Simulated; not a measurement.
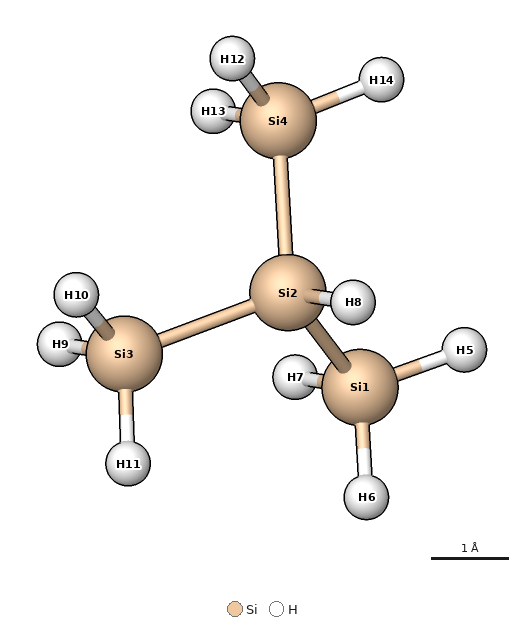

Fig. 1: The input geometry (ball-and-stick view, seen at a tilt; atoms are numbered from 1 in the order of the input). Bond lengths as drawn: H–Si 1.49 Å and Si–Si 2.34 Å.

Geometry relaxation, with input and output: Si₄H₁₀ (charge −1) (part 1 of 2)

Si₄H₁₀, charge −1, multiplicity 2, computed with PBE0/def2-SVP, UKS.

The geometry comes from this level: PBE0-D4/def2-TZVP. Figures and captions count atoms from 1; the log counts them from 0 in places.

## The input
```yaml
crystal:
  periodic: [false, false, false]
  atoms:
    - {symbol: Si, position_ang: [-1.586600, 0.449770, -1.468220]}
    - {symbol: Si, position_ang: [-0.437700, -0.033320, 0.509060]}
    - {symbol: Si, position_ang: [1.124000, 1.651140, 0.941090]}
    - {symbol: Si, position_ang: [0.660040, -2.085920, 0.297480]}
    - {symbol: H, position_ang: [-2.588800, -0.607930, -1.768740]}
    - {symbol: H, position_ang: [-2.287510, 1.758070, -1.365710]}
    - {symbol: H, position_ang: [-0.615640, 0.517850, -2.593590]}
    - {symbol: H, position_ang: [-1.409520, -0.107160, 1.639330]}
    - {symbol: H, position_ang: [2.091010, 1.722300, -0.187470]}
    - {symbol: H, position_ang: [1.875310, 1.366450, 2.193260]}
    - {symbol: H, position_ang: [0.452630, 2.971990, 1.075490]}
    - {symbol: H, position_ang: [1.404530, -2.417500, 1.542160]}
    - {symbol: H, position_ang: [1.628750, -2.008150, -0.829180]}
    - {symbol: H, position_ang: [-0.310500, -3.177580, 0.015050]}
basis:
  gaussian: {orbitals: def2-SVP}
total_charge: -1
magnetization: {spin_polarized: true, initial_magnetization: 1}
hamiltonian: {xc: {name: PBE0}}
relax: {}
```

Launched with:
```bash
dft run in.yaml --threads 8 --pin off --max-ram 17400MiB --events-out events.jsonl --progress --plain --runs-dir runs
```

## Output
```
The last accepted step is kept in runs//last_step.txt (removed where the run ends without a failure and the disk answers)
Functional definition: PBE0
  name "PBE0"
  parameter a = 0.25
  parameter kappa = 0.804
  parameter beta = 0.06672455060314922
  exchange = (1 - a)*pbe_x(kappa = kappa, mu = beta*pi^2/3) + a*exact_x
  correlation = pbe_c(beta = beta)
1253 factors; integrals over basis functions are off by at most 3.0e-4 eV
mean field evaluation 1: about -31647.6614 eV, gradient 8.4e0 eV
mean field evaluation 2: about -31647.9590 eV, gradient 5.7e0 eV
mean field evaluation 4: about -31648.2149 eV, gradient 2.4e-1 eV
mean field evaluation 8: about -31648.2119 eV, gradient 5.0e-2 eV
mean field evaluation 16: about -31648.2211 eV, gradient 8.9e-2 eV
mean field evaluation 32: about -31648.2033 eV, gradient 1.8e-1 eV
mean field evaluation 64: about -31648.2102 eV, gradient 1.5e-1 eV
mean field -31648.22180102 eV, -1163.0506992522 hartree, gradient 8.1e-6 eV, S^2 0.753719; 9 other end points of the search recorded, 0 dependent functions left out
the calculation of the forces begins
reference -31648.22184147 eV, -1163.0507007386 hartree; 34, 33 occupied and 88, 89 virtual orbitals, 1253 factors
relax step   1: F+E_penalty+E_count = -31648.22180102 eV  Δ(F+E_penalty+E_count) = +0.000e0 eV  max|allowed force component| = 1.603e0 eV/Å  Δτ_max = 0.0000 Å  (477 SCF iters, accepted)
these checks for a lower state are left out or cut short: starts, cluster_reference, orbital_swaps, neighbouring_geometries, increment
1253 factors; integrals over basis functions are off by at most 3.4e-4 eV
mean field evaluation 96: about -31648.7252 eV, gradient 2.2e-5 eV
mean field -31648.72524243 eV, -1163.0692003828 hartree, gradient 7.9e-6 eV, S^2 0.754830; 1 other end points of the search recorded, 0 dependent functions left out
[... from here on the field's lines of each further geometry are left out, up to the last ...]
relax step   2: F+E_penalty+E_count = -31648.72524243 eV  Δ(F+E_penalty+E_count) = -5.034e-1 eV  max|allowed force component| = 5.053e-1 eV/Å  Δτ_max = 0.1990 Å  (60 SCF iters, accepted)
relax step   3: F+E_penalty+E_count = -31649.03761637 eV  Δ(F+E_penalty+E_count) = -3.124e-1 eV  max|allowed force component| = 1.066e0 eV/Å  Δτ_max = 0.1950 Å  (33 SCF iters, accepted)
relax step   4: F+E_penalty+E_count = -31649.22643271 eV  Δ(F+E_penalty+E_count) = -1.888e-1 eV  max|allowed force component| = 3.389e-1 eV/Å  Δτ_max = 0.1951 Å  (32 SCF iters, accepted)
relax step   5: F+E_penalty+E_count = -31649.26163111 eV  Δ(F+E_penalty+E_count) = -3.520e-2 eV  max|allowed force component| = 1.712e-1 eV/Å  Δτ_max = 0.0625 Å  (31 SCF iters, accepted)
relax step   6: F+E_penalty+E_count = -31649.30301916 eV  Δ(F+E_penalty+E_count) = -4.139e-2 eV  max|allowed force component| = 2.212e-1 eV/Å  Δτ_max = 0.1219 Å  (30 SCF iters, accepted)
relax step   7: F+E_penalty+E_count = -31649.38281953 eV  Δ(F+E_penalty+E_count) = -7.980e-2 eV  max|allowed force component| = 4.213e-1 eV/Å  Δτ_max = 0.1941 Å  (30 SCF iters, accepted)
relax step   8: F+E_penalty+E_count = -31649.45649675 eV  Δ(F+E_penalty+E_count) = -7.368e-2 eV  max|allowed force component| = 5.828e-1 eV/Å  Δτ_max = 0.1935 Å  (30 SCF iters, accepted)
relax step   9: F+E_penalty+E_count = -31649.51674300 eV  Δ(F+E_penalty+E_count) = -6.025e-2 eV  max|allowed force component| = 4.335e-1 eV/Å  Δτ_max = 0.1540 Å  (30 SCF iters, accepted)
relax step  10: F+E_penalty+E_count = -31649.48564100 eV  Δ(F+E_penalty+E_count) = +3.110e-2 eV  max|allowed force component| = 7.484e-1 eV/Å  Δτ_max = 0.1992 Å  (30 SCF iters, rejected (line search))
relax step  11: F+E_penalty+E_count = -31649.54402232 eV  Δ(F+E_penalty+E_count) = -2.728e-2 eV  max|allowed force component| = 5.465e-2 eV/Å  Δτ_max = 0.0955 Å  (29 SCF iters, accepted)
relax step  12: F+E_penalty+E_count = -31649.54777577 eV  Δ(F+E_penalty+E_count) = -3.753e-3 eV  max|allowed force component| = 7.752e-2 eV/Å  Δτ_max = 0.0684 Å  (27 SCF iters, accepted)
relax step  13: F+E_penalty+E_count = -31649.55029805 eV  Δ(F+E_penalty+E_count) = -2.522e-3 eV  max|allowed force component| = 7.457e-2 eV/Å  Δτ_max = 0.0625 Å  (27 SCF iters, accepted)
relax step  14: F+E_penalty+E_count = -31649.55230900 eV  Δ(F+E_penalty+E_count) = -2.011e-3 eV  max|allowed force component| = 1.240e-1 eV/Å  Δτ_max = 0.0773 Å  (27 SCF iters, accepted)
relax step  15: F+E_penalty+E_count = -31649.55356360 eV  Δ(F+E_penalty+E_count) = -1.255e-3 eV  max|allowed force component| = 8.856e-2 eV/Å  Δτ_max = 0.0314 Å  (27 SCF iters, accepted)
relax step  16: F+E_penalty+E_count = -31649.55458474 eV  Δ(F+E_penalty+E_count) = -1.021e-3 eV  max|allowed force component| = 4.122e-2 eV/Å  Δτ_max = 0.0265 Å  (27 SCF iters, accepted)
relax step  17: F+E_penalty+E_count = -31649.55539603 eV  Δ(F+E_penalty+E_count) = -8.113e-4 eV  max|allowed force component| = 3.950e-2 eV/Å  Δτ_max = 0.0393 Å  (26 SCF iters, accepted)
relax step  18: F+E_penalty+E_count = -31649.55610651 eV  Δ(F+E_penalty+E_count) = -7.105e-4 eV  max|allowed force component| = 6.817e-2 eV/Å  Δτ_max = 0.0425 Å  (26 SCF iters, accepted)
relax step  19: F+E_penalty+E_count = -31649.55706747 eV  Δ(F+E_penalty+E_count) = -9.610e-4 eV  max|allowed force component| = 7.916e-2 eV/Å  Δτ_max = 0.0839 Å  (26 SCF iters, accepted)
relax step  20: F+E_penalty+E_count = -31649.55784974 eV  Δ(F+E_penalty+E_count) = -7.823e-4 eV  max|allowed force component| = 8.050e-2 eV/Å  Δτ_max = 0.0333 Å  (26 SCF iters, accepted)
relax step  21: F+E_penalty+E_count = -31649.55896460 eV  Δ(F+E_penalty+E_count) = -1.115e-3 eV  max|allowed force component| = 7.187e-2 eV/Å  Δτ_max = 0.0967 Å  (26 SCF iters, accepted)
relax step  22: F+E_penalty+E_count = -31649.55872575 eV  Δ(F+E_penalty+E_count) = +2.389e-4 eV  max|allowed force component| = 7.311e-2 eV/Å  Δτ_max = 0.0450 Å  (25 SCF iters, rejected (line search))
relax step  23: F+E_penalty+E_count = -31649.55984077 eV  Δ(F+E_penalty+E_count) = -8.762e-4 eV  max|allowed force component| = 2.712e-2 eV/Å  Δτ_max = 0.0225 Å  (25 SCF iters, accepted)
relax step  24: F+E_penalty+E_count = -31649.56051918 eV  Δ(F+E_penalty+E_count) = -6.784e-4 eV  max|allowed force component| = 2.185e-2 eV/Å  Δτ_max = 0.0586 Å  (26 SCF iters, accepted)
relax step  25: F+E_penalty+E_count = -31649.56083577 eV  Δ(F+E_penalty+E_count) = -3.166e-4 eV  max|allowed force component| = 2.644e-2 eV/Å  Δτ_max = 0.0345 Å  (26 SCF iters, accepted)
relax step  26: F+E_penalty+E_count = -31649.56110907 eV  Δ(F+E_penalty+E_count) = -2.733e-4 eV  max|allowed force component| = 3.720e-2 eV/Å  Δτ_max = 0.0425 Å  (26 SCF iters, accepted)
relax step  27: F+E_penalty+E_count = -31649.56129406 eV  Δ(F+E_penalty+E_count) = -1.850e-4 eV  max|allowed force component| = 3.591e-2 eV/Å  Δτ_max = 0.0269 Å  (25 SCF iters, accepted)
relax step  28: F+E_penalty+E_count = -31649.56153634 eV  Δ(F+E_penalty+E_count) = -2.423e-4 eV  max|allowed force component| = 3.358e-2 eV/Å  Δτ_max = 0.0467 Å  (26 SCF iters, accepted)
relax step  29: F+E_penalty+E_count = -31649.56162628 eV  Δ(F+E_penalty+E_count) = -8.994e-5 eV  max|allowed force component| = 4.119e-2 eV/Å  Δτ_max = 0.0389 Å  (26 SCF iters, accepted)
relax step  30: F+E_penalty+E_count = -31649.56174344 eV  Δ(F+E_penalty+E_count) = -1.172e-4 eV  max|allowed force component| = 3.242e-2 eV/Å  Δτ_max = 0.0163 Å  (25 SCF iters, accepted)
relax step  31: F+E_penalty+E_count = -31649.56177528 eV  Δ(F+E_penalty+E_count) = -3.184e-5 eV  max|allowed force component| = 1.700e-2 eV/Å  Δτ_max = 0.0120 Å  (25 SCF iters, accepted)
relax step  32: F+E_penalty+E_count = -31649.56185156 eV  Δ(F+E_penalty+E_count) = -7.628e-5 eV  max|allowed force component| = 7.181e-3 eV/Å  Δτ_max = 0.0062 Å  (24 SCF iters, accepted)
relax step  33: F+E_penalty+E_count = -31649.56188323 eV  Δ(F+E_penalty+E_count) = -3.167e-5 eV  max|allowed force component| = 6.375e-3 eV/Å  Δτ_max = 0.0126 Å  (24 SCF iters, accepted)
relax step  34: F+E_penalty+E_count = -31649.56190490 eV  Δ(F+E_penalty+E_count) = -2.167e-5 eV  max|allowed force component| = 5.983e-3 eV/Å  Δτ_max = 0.0176 Å  (25 SCF iters, accepted)
the calculation of the forces begins
reference -31649.56196344 eV, -1163.0999493128 hartree; 34, 33 occupied and 88, 89 virtual orbitals, 1253 factors
relax step  35: F+E_penalty+E_count = -31649.56192315 eV  Δ(F+E_penalty+E_count) = -1.825e-5 eV  max|allowed force component| = 5.137e-3 eV/Å  Δτ_max = 0.0216 Å  (24 SCF iters, accepted)
```

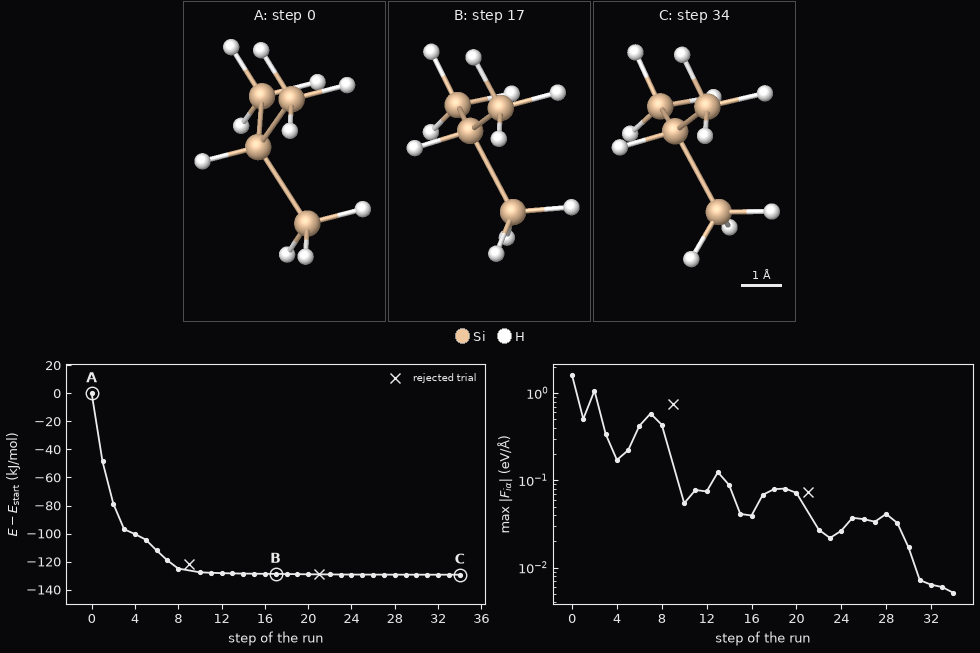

Fig. 2: Frames of the relaxation (ball-and-stick view, seen at an oblique angle) above the curves, on which the letters mark them (the first geometry is step 0 here and step 1 in the log).

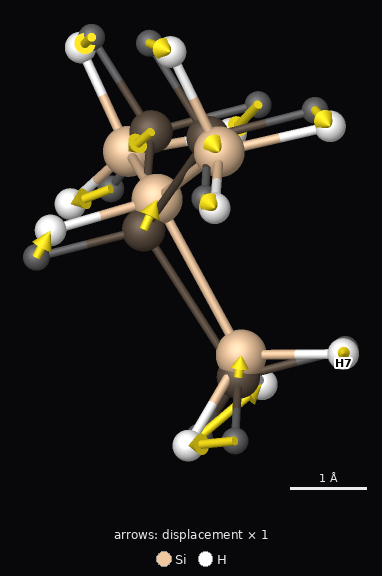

Fig. 3: Start (faint) and end (solid) with the displacements as yellow arrows, at true length (ball-and-stick view, seen at an oblique angle). The two geometries are laid on each other by the best rigid fit. After 34 geometry steps the energy has fallen by 129.3 kJ/mol. Largest force component: 1.6 eV/Å at the start, 0.0051 eV/Å at the end. The line search rejected the trial steps at points 9, 21 (counted from 0) and went back. H6 moves most after the best rigid fit: 1.11 Å. By element the largest moves are H 1.11 Å, Si 0.60 Å. Distances before and after: Si2–Si3 2.337 → 2.477 Å, Si2–Si4 2.337 → 2.464 Å, Si3–H11 1.488 → 1.532 Å, Si2–H8 1.492 → 1.516 Å. Among the angles that change: Si3–Si2–Si4 109.6° → 148.4°, Si2–Si4–H14 110.8° → 130.8°, Si1–Si2–Si4 109.6° → 98.6°. (Atoms are counted from 1 in the order of the input.)

```
1253 factors; integrals over basis functions are off by at most 3.9e-4 eV
mean field -31649.56192315 eV, -1163.0999478322 hartree, gradient 2.5e-5 eV, S^2 0.758758; 1 other end points of the search recorded, 0 dependent functions left out
the calculation of the forces begins
reference -31649.56196344 eV, -1163.0999493128 hartree; 34, 33 occupied and 88, 89 virtual orbitals, 1253 factors
Total energy: -31649.56196344 eV, -1163.0999493128 hartree
Atom 0 at    -1.326762     0.374749    -1.362851 Å, force     0.003816    -0.001636     0.003118 eV/Å
Atom 1 at     0.003193    -0.093541     0.520943 Å, force    -0.005137     0.004471    -0.002828 eV/Å
Atom 2 at     0.884174     2.147955     1.099446 Å, force     0.000104     0.001739     0.002932 eV/Å
Atom 3 at     0.454315    -2.473870     0.072264 Å, force    -0.001973     0.003310    -0.000417 eV/Å
Atom 4 at    -2.800563     0.079599    -1.225930 Å, force     0.003109     0.001204    -0.000907 eV/Å
Atom 5 at    -1.274152     1.820345    -1.795126 Å, force    -0.000877    -0.002770    -0.000405 eV/Å
Atom 6 at    -0.894035    -0.416517    -2.571988 Å, force    -0.002452     0.001952     0.000279 eV/Å
Atom 7 at    -1.017562    -0.248783     1.630751 Å, force     0.000394    -0.000185     0.001183 eV/Å
Atom 8 at     1.777283     2.583660    -0.040662 Å, force     0.000234    -0.000145    -0.000036 eV/Å
Atom 9 at     1.845519     1.963837     2.254622 Å, force    -0.002214    -0.000236    -0.002348 eV/Å
Atom 10 at     0.172492     3.449120     1.485291 Å, force     0.002103    -0.003820    -0.000892 eV/Å
Atom 11 at     1.293389    -2.992580     1.220078 Å, force     0.002459    -0.000848     0.002881 eV/Å
Atom 12 at     1.384449    -2.548724    -1.116939 Å, force     0.001850     0.000150    -0.002235 eV/Å
Atom 13 at    -0.501740    -3.645239    -0.169889 Å, force    -0.001417    -0.003185    -0.000326 eV/Å
Dipole moment:    -0.178277     0.036174    -0.133140 e Å
```

## Trajectory as extended XYZ (Å, eV, eV/Å), 16 of the 35 frames kept, from step=1 to step=35
```
14
Properties=species:S:1:pos:R:3:forces:R:3 step=1 energy=-31648.22180
Si   -1.5866    0.4498   -1.4682    1.2702  -0.6788   1.1187
Si   -0.4377   -0.0333    0.5091    0.2409  -0.6522  -1.2295
Si    1.1240    1.6511    0.9411   -0.6599  -0.1931   0.5628
Si    0.6600   -2.0859    0.2975   -0.7476   1.6031  -0.4651
H    -2.5888   -0.6079   -1.7687   -0.7167   0.0329  -0.2942
H    -2.2875    1.7581   -1.3657   -0.7420   0.5502  -0.3467
H    -0.6156    0.5179   -2.5936    0.1184  -0.0094  -0.2594
H    -1.4095   -0.1072    1.6393   -0.1933   0.0271   0.2843
H     2.0910    1.7223   -0.1875    0.1803   0.0650  -0.1376
H     1.8753    1.3664    2.1933    0.6383   0.0842   0.3184
H     0.4526    2.9720    1.0755    0.0919   0.7098  -0.1129
H     1.4045   -2.4175    1.5422    0.3841  -0.7261   0.5417
H     1.6287   -2.0082   -0.8292    0.1698  -0.0687  -0.2207
H    -0.3105   -3.1776    0.0150   -0.0344  -0.7439   0.2403
14
Properties=species:S:1:pos:R:3:forces:R:3 step=3 energy=-31649.03762
Si   -1.5900    0.3152   -1.4716   -0.9722   0.0690  -0.4914
Si   -0.3858   -0.0269    0.4565    0.0565   0.3306   0.4364
Si    1.1067    1.8104    1.1849    0.2573   0.4380   0.2480
Si    0.5535   -2.1106    0.2137   -0.0014  -1.0658   0.2798
H    -2.7809   -0.5573   -1.9098    0.2607  -0.0113  -0.0111
H    -2.3627    1.6549   -1.5123    0.5101  -0.2545   0.1963
H    -0.6532    0.3675   -2.6494   -0.0164  -0.0755  -0.0061
H    -1.3753   -0.1045    1.6029   -0.0171  -0.1325  -0.1670
H     2.0521    1.8247    0.0036    0.0136  -0.0025  -0.0233
H     2.1211    1.6290    2.3307   -0.1117   0.1583  -0.0706
H     0.6607    3.2864    1.1803    0.1414  -0.1000   0.1229
H     1.3784   -2.5797    1.4353   -0.1454   0.4880  -0.3177
H     1.5278   -2.0926   -0.9345   -0.0585  -0.0238  -0.0403
H    -0.2523   -3.4163    0.0697    0.0831   0.1820  -0.1559
```

Timing: the run behind this (14 atoms in its input) needed 77 s (wall time) on 8 threads of Arm Neoverse V2. The host was shared, and the program was a development build.
